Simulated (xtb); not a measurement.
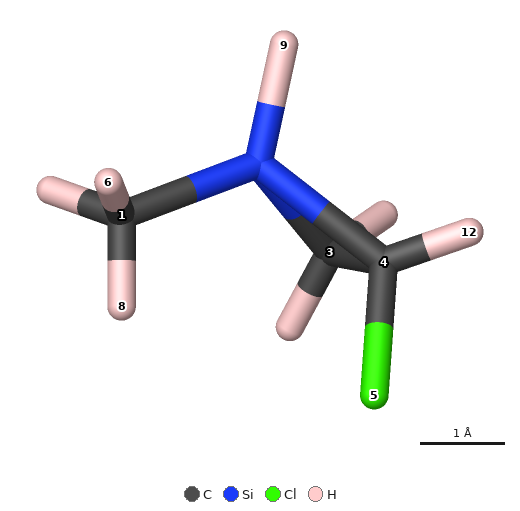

**Figure 1.** The input geometry (stick view, seen at a tilt; atoms are numbered from 1 in the order of the input). Bond lengths as drawn: C–C 1.53 Å, C–Cl 1.77 Å, C–H 1.08 to 1.09 Å, C–Si 1.89 to 1.90 Å and H–Si 1.45 Å.

# Energy and gradient calculation, with input and output: C₃H₇ClSi

The run: energy and gradient calculation of C₃H₇ClSi, multiplicity 3, SMILES C[Si@@H]1C[C@@H]1Cl. Method and program: GFN2-xTB (xtb 6.7.1).

The geometry is that of the parent species in another charge or spin state. The geometry comes from this level: GFN2-xTB.

The input (coord)
```
$coord angs
    -0.0816900     1.8749600     0.1563500  C
     0.5990900     0.1573800     0.5352200  Si
     0.5035800    -1.1697500    -0.8024300  C
    -0.5601100    -1.3269800     0.2891900  C
    -2.2362600    -1.1069800    -0.2335200  Cl
    -0.3884800     2.3812900     1.0669700  H
     0.6611100     2.4975900    -0.3337600  H
    -0.9482300     1.8040400    -0.4951300  H
     1.6055200     0.0029100     1.5737800  H
     0.1248300    -0.9108100    -1.7814800  H
     1.2216300    -1.9761200    -0.8620200  H
    -0.5009900    -2.2275400     0.8868200  H
$end
```

File .CHRG
```
0
```

File .UHF
```
2
```

Run on 1 thread of Intel Xeon @ 2.50GHz (Skylake/Cascade Lake), 192 GiB of memory available, shared host.

Launched with:
```bash
xtb coord --grad | tee run.log
```

Output
```
* xtb version 6.7.1
   ID    Z sym.   atoms
    1    6 C      1, 3, 4
    2   14 Si     2
    3   17 Cl     5
    4    1 H      6-12

           -------------------------------------------------
          |                Calculation Setup                |
           -------------------------------------------------

          program call               : xtb coord --grad
          coordinate file            : coord
          omp threads                :                     1

           -------------------------------------------------
          |                 G F N 2 - x T B                 |
           -------------------------------------------------

      * Hamiltonian:
        H0-scaling (s, p, d)           1.850000    2.230000    2.230000
        zeta-weighting                 0.500000
      * Dispersion:
        s8                             2.700000
        a1                             0.520000
        a2                             5.000000
        s9                             5.000000
      * Repulsion:
        kExp                           1.500000    1.000000
        rExp                           1.000000
      * Coulomb:
        alpha                          2.000000
        third order                    shell-resolved
        anisotropic                    true
        a3                             3.000000
        a5                             4.000000
        cn-shift                       1.200000
        cn-exp                         4.000000
        max-rad                        5.000000

          ...................................................
          :                      SETUP                      :
          :.................................................:
          :  # basis functions                  39          :
          :  # atomic orbitals                  37          :
          :  # shells                           19          :
          :  # electrons                        30          :
          :  max. iterations                   250          :
          :  Hamiltonian                  GFN2-xTB          :
          :  restarted?                      false          :
          :  GBSA solvation                  false          :
          :  PC potential                    false          :
          :  electronic temp.          300.0000000     K    :
          :  accuracy                    1.0000000          :
          :  -> integral cutoff          0.2500000E+02      :
          :  -> integral neglect         0.1000000E-07      :
          :  -> SCF convergence          0.1000000E-05 Eh   :
          :  -> wf. convergence          0.1000000E-03 e    :
          :  Broyden damping             0.4000000          :
          :  net charge                          0          :
          :  unpaired electrons                  2          :
          ...................................................

 iter      E             dE          RMSdq      gap      omega  full diag
   1    -16.1765167 -0.161765E+02  0.626E+00    0.78       0.0  T
   2    -16.2167492 -0.402325E-01  0.387E+00    1.08       1.0  T
   3    -16.2055741  0.111752E-01  0.246E+00    0.78       1.0  T
   4    -16.2218638 -0.162897E-01  0.910E-01    1.14       1.0  T
   5    -16.2234062 -0.154238E-02  0.730E-01    1.01       1.0  T
   6    -16.2255258 -0.211964E-02  0.399E-01    1.08       1.0  T
   7    -16.2258969 -0.371096E-03  0.157E-01    1.11       1.0  T
   8    -16.2259297 -0.327984E-04  0.966E-02    1.10       1.0  T
   9    -16.2259426 -0.128699E-04  0.357E-02    1.10       1.0  T
  10    -16.2259469 -0.437446E-05  0.225E-02    1.11       1.3  T
  11    -16.2259487 -0.176540E-05  0.151E-02    1.11       1.9  T
  12    -16.2259500 -0.129828E-05  0.586E-03    1.11       4.9  T
  13    -16.2259501 -0.118305E-06  0.311E-03    1.11       9.3  T
  14    -16.2259501 -0.257895E-07  0.164E-03    1.11      17.6  T
  15    -16.2259502 -0.115921E-07  0.983E-04    1.11      29.4  T
  16    -16.2259502 -0.292961E-08  0.391E-04    1.11      73.8  T

   *** convergence criteria satisfied after 16 iterations ***

         #    Occupation            Energy/Eh            Energy/eV
      -------------------------------------------------------------
         1        2.0000           -1.0586402             -28.8071
       ...           ...                  ...                  ...
        10        2.0000           -0.4659575             -12.6793
        11        2.0000           -0.4547172             -12.3735
        12        2.0000           -0.4269561             -11.6181
        13        2.0000           -0.4139403             -11.2639
        14        2.0000           -0.4043780             -11.0037
        15        1.0000           -0.3643384              -9.9142
        16        1.0000           -0.2040008              -5.5511 (HOMO)
        17                         -0.1632449              -4.4421 (LUMO)
        18                         -0.1435903              -3.9073
        19                         -0.1139901              -3.1018
        20                         -0.1036031              -2.8192
        21                         -0.0618334              -1.6826
       ...                                ...                  ...
        37                          0.7461551              20.3039
      -------------------------------------------------------------
                  HL-Gap            0.0407560 Eh            1.1090 eV
             Fermi-level           -0.2839905 Eh           -7.7278 eV

 transition dipole moment (au) for excitation:          15          16
     X       Y       Z
   0.6868   0.8601   0.4725  total (au/Debye):    1.198   3.044
 dE (eV)             :    4.363
 oscillator strength :  0.21687E+00

 SCC (total)                   0 d,  0 h,  0 min,  0.026 sec
 SCC setup                      ...        0 min,  0.000 sec (  0.739%)
 Dispersion                     ...        0 min,  0.000 sec (  0.347%)
 classical contributions        ...        0 min,  0.000 sec (  0.119%)
 integral evaluation            ...        0 min,  0.003 sec (  9.632%)
 iterations                     ...        0 min,  0.013 sec ( 50.064%)
 molecular gradient             ...        0 min,  0.006 sec ( 22.424%)
 printout                       ...        0 min,  0.004 sec ( 16.547%)

         :::::::::::::::::::::::::::::::::::::::::::::::::::::
         ::                     SUMMARY                     ::
         :::::::::::::::::::::::::::::::::::::::::::::::::::::
         :: total energy             -16.054474590792 Eh    ::
         :: gradient norm              0.129156714433 Eh/a0 ::
         :: HOMO-LUMO gap              1.109026654037 eV    ::
         ::.................................................::
         :: SCC energy               -16.225934496730 Eh    ::
         :: -> isotropic ES            0.013915218379 Eh    ::
         :: -> anisotropic ES         -0.000382392003 Eh    ::
         :: -> anisotropic XC          0.004103406972 Eh    ::
         :: -> dispersion             -0.007571725012 Eh    ::
         :: repulsion energy           0.171459905937 Eh    ::
         :: add. restraining           0.000000000000 Eh    ::
         :: total charge               0.000000000000 e     ::
         :::::::::::::::::::::::::::::::::::::::::::::::::::::

           -------------------------------------------------
          |                Property Printout                |
           -------------------------------------------------

    * Orbital Energies and Occupations

         #    Occupation            Energy/Eh            Energy/eV
      -------------------------------------------------------------
         1        2.0000           -1.0586402             -28.8071
       ...           ...                  ...                  ...
         4        2.0000           -0.5750111             -15.6468
         5        2.0000           -0.5570860             -15.1591
         6        2.0000           -0.5250772             -14.2881
         7        2.0000           -0.4966570             -13.5147
         8        2.0000           -0.4718477             -12.8396
         9        2.0000           -0.4679759             -12.7343
        10        2.0000           -0.4659575             -12.6793
        11        2.0000           -0.4547172             -12.3735
        12        2.0000           -0.4269561             -11.6181
        13        2.0000           -0.4139403             -11.2639
        14        2.0000           -0.4043780             -11.0037
        15        1.0000           -0.3643384              -9.9142
        16        1.0000           -0.2040008              -5.5511 (HOMO)
        17                         -0.1632449              -4.4421 (LUMO)
        18                         -0.1435903              -3.9073
        19                         -0.1139901              -3.1018
        20                         -0.1036031              -2.8192
        21                         -0.0618334              -1.6826
        22                         -0.0036594              -0.0996
        23                          0.0148229               0.4034
        24                          0.0165727               0.4510
        25                          0.0168062               0.4573
        26                          0.0677980               1.8449
        27                          0.1399563               3.8084
       ...                                ...                  ...
        37                          0.7461551              20.3039
      -------------------------------------------------------------
                  HL-Gap            0.0407560 Eh            1.1090 eV
             Fermi-level           -0.2839905 Eh           -7.7278 eV

     #   Z          covCN         q      C6AA      α(0)
     1   6 C        3.652    -0.189    24.565     7.118
     2  14 Si       3.571     0.342   102.629    19.487
     3   6 C        3.715    -0.129    23.116     6.869
     4   6 C        3.663    -0.008    20.985     6.571
     5  17 Cl       0.923    -0.181   104.833    15.664
     6   1 H        0.925     0.029     2.597     2.520
     7   1 H        0.925     0.037     2.495     2.470
     8   1 H        0.925     0.040     2.452     2.449
     9   1 H        0.921    -0.050     4.085     3.161
    10   1 H        0.926     0.044     2.395     2.420
    11   1 H        0.925     0.027     2.630     2.536
    12   1 H        0.925     0.038     2.477     2.461

 Mol. C6AA /au·bohr⁶  :       2111.007589
 Mol. C8AA /au·bohr⁸  :      71245.746423
 Mol. α(0) /au        :         73.726950

Wiberg/Mayer (AO) data.
largest (>0.10) Wiberg bond orders for each atom

 ---------------------------------------------------------------------------
     #   Z sym  total        # sym  WBO       # sym  WBO       # sym  WBO
 ---------------------------------------------------------------------------
     1   6 C    3.987 --     6 H    0.994     7 H    0.991     8 H    0.987
                             2 Si   0.885
     2  14 Si   2.855 --     1 C    0.885     9 H    0.863     3 C    0.524
                             4 C    0.487
     3   6 C    3.866 --     4 C    1.197    10 H    0.985    11 H    0.985
                             2 Si   0.524
     4   6 C    3.741 --     3 C    1.197     5 Cl   0.986    12 H    0.981
                             2 Si   0.487
     5  17 Cl   1.197 --     4 C    0.986
     6   1 H    0.999 --     1 C    0.994
     7   1 H    0.999 --     1 C    0.991
     8   1 H    0.998 --     1 C    0.987
     9   1 H    0.998 --     2 Si   0.863
    10   1 H    0.998 --     3 C    0.985
    11   1 H    0.999 --     3 C    0.985
    12   1 H    0.998 --     4 C    0.981
 ---------------------------------------------------------------------------

Topologies differ in total number of bonds
Writing topology from bond orders to xtbtopo.mol

molecular dipole:
                 x           y           z       tot (Debye)
 q only:        0.906       0.220       0.284
   full:       -0.004      -0.543      -0.245       1.514
molecular quadrupole (traceless):
                xx          xy          yy          xz          yz          zz
 q only:       -2.827      -2.035       0.538      -0.596      -0.754       2.289
  q+dip:       -4.211      -2.919       2.337      -1.794      -2.101       1.874
   full:       -4.516      -2.718       3.700      -1.190      -1.008       0.816

           -------------------------------------------------
          | TOTAL ENERGY              -16.054474590792 Eh   |
          | GRADIENT NORM               0.129156714433 Eh/α |
          | HOMO-LUMO GAP               1.109026654037 eV   |
           -------------------------------------------------

------------------------------------------------------------------------
------------------------------------------------------------------------
 total:
 *  cpu-time:     0 d,  0 h,  0 min,  0.045 sec
 * ratio c/w:     0.999 speedup
 SCF:
 *  cpu-time:     0 d,  0 h,  0 min,  0.026 sec
 * ratio c/w:     0.998 speedup
```

Standard error
```
normal termination of xtb
```

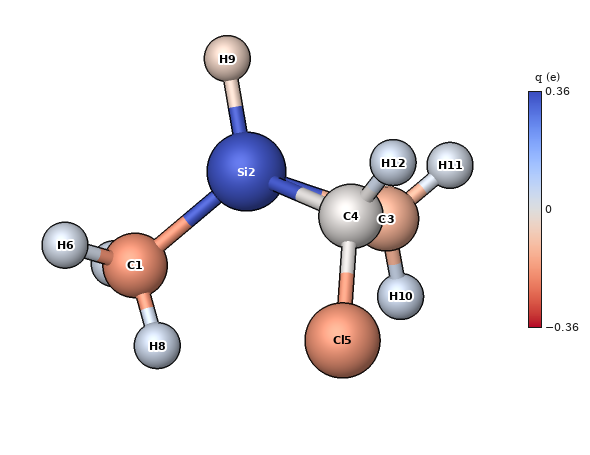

**Figure 2.** Mulliken charges, as the colour of each atom (ball-and-stick view, seen at a tilt; atoms are numbered from 1 in the order of the input). By element: C −0.19 to −0.01, Si +0.34, Cl −0.18 and H −0.05 to +0.04 e.

Key numbers

| quantity | value |
| --- | --- |
| outcome | converged |
| electrons treated | 30 |
| total energy | −16.054475 hartree |
| dispersion energy | −0.007572 hartree |
| basis functions | 39 |
| largest force | 5.233 eV/Å |
| dipole moment | 1.51 D |
| peak memory | 0.07 GiB |
